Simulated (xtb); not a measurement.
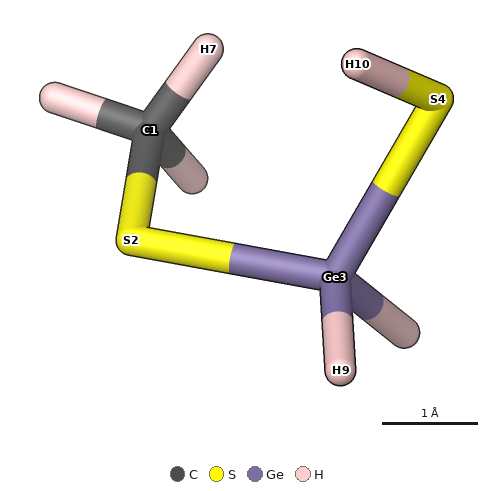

Fig. 1: The starting structure (stick view, seen at a tilt; atoms are numbered from 1 in the order of the input). Sticks mark near contacts. Bond lengths as drawn: C–H 1.08 to 1.09 Å, C–S 1.83 Å, Ge–H 1.51 to 1.52 Å, Ge–S 2.22 Å and H–S 1.33 Å.

# Geometry relaxation, with input and output: CH6GeS2 (part 1 of 3)

System: CH6GeS2, SMILES C[S][GeH2][SH].
Method: GFN2-xTB (xtb 6.7.1).

The geometry comes from this level: GFN2-xTB.

The input (start.xyz):
```
10
CH6GeS2
C     -1.286560     0.718660    -0.935610
S     -0.887680     0.879700     0.839440
Ge     0.546030    -0.802560     1.037040
S      2.268050    -0.570460    -0.344230
H     -1.810750    -0.215290    -1.111470
H     -1.930280     1.556740    -1.178490
H     -0.377410     0.764190    -1.528870
H     -0.078580    -2.132940     0.664210
H      0.996010    -0.852010     2.481260
H      2.561170     0.653960     0.076720
```

Hardware: 1 thread of AMD EPYC (Zen 4), 64 GiB of memory available, shared host.

Run as:
```bash
xtb start.xyz --ohess vtight --gfn 2 -P 1 > run.log
```

Log:
```
* xtb version 6.7.1
   ID    Z sym.   atoms
    1    6 C      1
    2   16 S      2, 4
    3   32 Ge     3
    4    1 H      5-10

           -------------------------------------------------
          |                Calculation Setup                |
           -------------------------------------------------

          program call               : xtb start.xyz --ohess vtight --gfn 2 -P 1
          coordinate file            : start.xyz
          omp threads                :                     1

           -------------------------------------------------
          |                 G F N 2 - x T B                 |
           -------------------------------------------------

      * Hamiltonian:
        H0-scaling (s, p, d)           1.850000    2.230000    2.230000
        zeta-weighting                 0.500000
      * Dispersion:
        s8                             2.700000
        a1                             0.520000
        a2                             5.000000
        s9                             5.000000
      * Repulsion:
        kExp                           1.500000    1.000000
        rExp                           1.000000
      * Coulomb:
        alpha                          2.000000
        third order                    shell-resolved
        anisotropic                    true
        a3                             3.000000
        a5                             4.000000
        cn-shift                       1.200000
        cn-exp                         4.000000
        max-rad                        5.000000

          ...................................................
          :                      SETUP                      :
          :.................................................:
          :  # basis functions                  40          :
          :  # atomic orbitals                  37          :
          :  # shells                           17          :
          :  # electrons                        26          :
          :  max. iterations                   250          :
          :  Hamiltonian                  GFN2-xTB          :
          :  restarted?                      false          :
          :  GBSA solvation                  false          :
          :  PC potential                    false          :
          :  electronic temp.          300.0000000     K    :
          :  accuracy                    1.0000000          :
          :  -> integral cutoff          0.2500000E+02      :
          :  -> integral neglect         0.1000000E-07      :
          :  -> SCF convergence          0.1000000E-05 Eh   :
          :  -> wf. convergence          0.1000000E-03 e    :
          :  Broyden damping             0.4000000          :
          :  net charge                          0          :
          :  unpaired electrons                  0          :
          ...................................................

 iter      E             dE          RMSdq      gap      omega  full diag
   1    -13.6480891 -0.136481E+02  0.508E+00    4.29       0.0  T
   2    -13.5962288  0.518602E-01  0.804E+00    4.60       1.0  T
   3    -13.7190630 -0.122834E+00  0.511E+00    4.43       1.0  T
   4    -13.7475109 -0.284479E-01  0.125E+00    4.13       1.0  T
   5    -13.7523635 -0.485265E-02  0.340E-01    4.08       1.0  T
   6    -13.7523231  0.404359E-04  0.177E-01    4.09       1.0  T
   7    -13.7523965 -0.734298E-04  0.572E-02    4.09       1.0  T
   8    -13.7523961  0.458058E-06  0.399E-02    4.09       1.0  T
   9    -13.7523985 -0.242363E-05  0.146E-02    4.09       2.2  T
  10    -13.7523991 -0.549589E-06  0.243E-03    4.09      13.0  T
  11    -13.7523991 -0.525380E-08  0.989E-04    4.09      32.0  T
  12    -13.7523991 -0.674222E-09  0.501E-04    4.09      63.1  T

   *** convergence criteria satisfied after 12 iterations ***

         #    Occupation            Energy/Eh            Energy/eV
      -------------------------------------------------------------
         1        2.0000           -0.7209967             -19.6193
       ...           ...                  ...                  ...
         7        2.0000           -0.5046962             -13.7335
         8        2.0000           -0.4855038             -13.2112
         9        2.0000           -0.4601894             -12.5224
        10        2.0000           -0.4512532             -12.2792
        11        2.0000           -0.4334171             -11.7939
        12        2.0000           -0.3963029             -10.7839
        13        2.0000           -0.3812410             -10.3741 (HOMO)
        14                         -0.2309026              -6.2832 (LUMO)
        15                         -0.1934059              -5.2628
        16                         -0.1588701              -4.3231
        17                         -0.1454252              -3.9572
        18                         -0.1101300              -2.9968
       ...                                ...                  ...
        37                          1.1828706              32.1875
      -------------------------------------------------------------
                  HL-Gap            0.1503383 Eh            4.0909 eV
             Fermi-level           -0.3060718 Eh           -8.3286 eV

 SCC (total)                   0 d,  0 h,  0 min,  0.008 sec
 SCC setup                      ...        0 min,  0.000 sec (  1.200%)
 Dispersion                     ...        0 min,  0.000 sec (  0.631%)
 classical contributions        ...        0 min,  0.000 sec (  0.262%)
 integral evaluation            ...        0 min,  0.001 sec ( 15.848%)
 iterations                     ...        0 min,  0.005 sec ( 56.673%)
 molecular gradient             ...        0 min,  0.002 sec ( 24.230%)
 printout                       ...        0 min,  0.000 sec (  0.931%)

         :::::::::::::::::::::::::::::::::::::::::::::::::::::
         ::                     SUMMARY                     ::
         :::::::::::::::::::::::::::::::::::::::::::::::::::::
         :: total energy             -13.663382280717 Eh    ::
         :: gradient norm              0.000829119310 Eh/a0 ::
         :: HOMO-LUMO gap              4.090913893099 eV    ::
         ::.................................................::
         :: SCC energy               -13.752388803095 Eh    ::
         :: -> isotropic ES            0.002878419573 Eh    ::
         :: -> anisotropic ES          0.000877505813 Eh    ::
         :: -> anisotropic XC          0.008573527777 Eh    ::
         :: -> dispersion             -0.007270883698 Eh    ::
         :: repulsion energy           0.089006522378 Eh    ::
         :: add. restraining           0.000000000000 Eh    ::
         :: total charge               0.000000000000 e     ::
         :::::::::::::::::::::::::::::::::::::::::::::::::::::

      -----------------------------------------------------------
     |                   =====================                   |
     |                        A N C O P T                        |
     |                   =====================                   |
     |               Approximate Normal Coordinate               |
     |                Rational Function Optimizer                |
      -----------------------------------------------------------
      -----------------------------------------------------------
     |                   =====================                   |
     |                        A N C O P T                        |
     |                   =====================                   |
     |               Approximate Normal Coordinate               |
     |                Rational Function Optimizer                |
      -----------------------------------------------------------

          ...................................................
          :                      SETUP                      :
          :.................................................:
          :   optimization level         verytight          :
          :   max. optcycles                   200          :
          :   ANC micro-cycles                  20          :
          :   degrees of freedom                24          :
          :.................................................:
          :   RF solver                   davidson          :
          :   write xtbopt.log                true          :
          :   linear?                        false          :
          :   energy convergence         0.1000000E-06 Eh   :
          :   grad. convergence          0.2000000E-03 Eh/α :
          :   maxmium RF displ.          1.0000000          :
          :   Hlow (freq-cutoff)         0.1000000E-01      :
          :   Hmax (freq-cutoff)         5.0000000          :
          :   S6 in model hess.         20.0000000          :
          ...................................................

generating ANC from exact Hessian ...
Using Lindh-Hessian (1995)
 Shifting diagonal of input Hessian by    9.6953462169141469E-003
 Lowest  eigenvalues of input Hessian
    0.000000    0.000000    0.000000    0.000000    0.000000    0.000000
    0.010000    0.010508    0.010943    0.011199    0.011976    0.012370
    0.013053    0.013642    0.016133    0.023332    0.056029    0.070772
 Highest eigenvalues
    0.415605    0.472662    0.845248    1.000094    1.116259    1.118762

........................................................................
.............................. CYCLE    1 ..............................
........................................................................

 iter      E             dE          RMSdq      gap      omega  full diag
   1    -13.7523991 -0.137524E+02  0.151E-04    4.09       0.0  T
   2    -13.7523991  0.158522E-10  0.976E-05    4.09     323.9  T
   3    -13.7523991 -0.233644E-10  0.927E-05    4.09     341.0  T
     SCC iter.                  ...        0 min,  0.001 sec
     gradient                   ...        0 min,  0.002 sec
 * total energy  :   -13.6633823 Eh     change       -0.4386997E-09 Eh
   gradient norm :     0.0008289 Eh/α   predicted     0.0000000E+00 (-100.00%)
   displ. norm   :     0.0236922 α      lambda       -0.5004059E-05
   maximum displ.:     0.0155319 α      in ANC's #7, #9, #4, ...

........................................................................
.............................. CYCLE    2 ..............................
........................................................................

 iter      E             dE          RMSdq      gap      omega  full diag
   1    -13.7522098 -0.137522E+02  0.764E-02    4.09       0.0  T
   2    -13.7522102 -0.448512E-06  0.388E-02    4.09       1.0  T
   3    -13.7522099  0.341379E-06  0.160E-02    4.09       2.0  T
   4    -13.7522099  0.275065E-08  0.102E-02    4.09       3.1  T
   5    -13.7522103 -0.437839E-06  0.151E-03    4.09      21.0  T
   6    -13.7522103 -0.586617E-09  0.640E-04    4.09      49.4  T
   7    -13.7522103 -0.391223E-09  0.346E-04    4.09      91.5  T
     SCC iter.                  ...        0 min,  0.002 sec
     gradient                   ...        0 min,  0.002 sec
 * total energy  :   -13.6633824 Eh     change       -0.1122569E-06 Eh
   gradient norm :     0.0006014 Eh/α   predicted    -0.2502553E-05 (2129.31%)
   displ. norm   :     0.0142879 α      lambda       -0.3816840E-05
   maximum displ.:     0.0113799 α      in ANC's #9, #8, #7, ...

........................................................................
.............................. CYCLE    3 ..............................
........................................................................

 iter      E             dE          RMSdq      gap      omega  full diag
   1    -13.7521462 -0.137521E+02  0.556E-02    4.09       0.0  T
   2    -13.7521466 -0.384534E-06  0.242E-02    4.09       1.3  T
   3    -13.7521459  0.672432E-06  0.161E-02    4.09       2.0  T
   4    -13.7521467 -0.729418E-06  0.796E-03    4.09       4.0  T
   5    -13.7521468 -0.133965E-06  0.141E-03    4.09      22.4  T
   6    -13.7521468 -0.179183E-08  0.445E-04    4.09      71.1  T
   7    -13.7521468 -0.240501E-10  0.275E-04    4.09     114.8  T
     SCC iter.                  ...        0 min,  0.002 sec
     gradient                   ...        0 min,  0.002 sec
 * total energy  :   -13.6633838 Eh     change       -0.1369793E-05 Eh
   gradient norm :     0.0004674 Eh/α   predicted    -0.1907669E-05 (  39.27%)
   displ. norm   :     0.0175846 α      lambda       -0.2632620E-05
   maximum displ.:     0.0115530 α      in ANC's #7, #6, #8, ...

........................................................................
.............................. CYCLE    4 ..............................
........................................................................

 iter      E             dE          RMSdq      gap      omega  full diag
   1    -13.7522310 -0.137522E+02  0.548E-02    4.09       0.0  T
   2    -13.7522309  0.484046E-07  0.367E-02    4.09       1.0  T
   3    -13.7522276  0.330738E-05  0.257E-02    4.09       1.2  T
   4    -13.7522311 -0.349810E-05  0.357E-03    4.09       8.9  T
   5    -13.7522311 -0.234920E-07  0.102E-03    4.09      30.9  T
   6    -13.7522311 -0.112329E-08  0.494E-04    4.09      64.0  T
   7    -13.7522311 -0.337646E-09  0.264E-04    4.09     119.6  T
     SCC iter.                  ...        0 min,  0.002 sec
     gradient                   ...        0 min,  0.002 sec
 * total energy  :   -13.6633834 Eh     change        0.4074007E-06 Eh
   gradient norm :     0.0004552 Eh/α   predicted    -0.1317829E-05 (-423.47%)
   displ. norm   :     0.0120076 α      lambda       -0.2535233E-05
   maximum displ.:     0.0071866 α      in ANC's #6, #8, #7, ...
```

Timing: the xtb run behind this (10 atoms in its input) needed 0.39 s (wall time) on one thread of AMD EPYC 9R14 (Zen 4). The machine was shared with other jobs, which can slow a run.
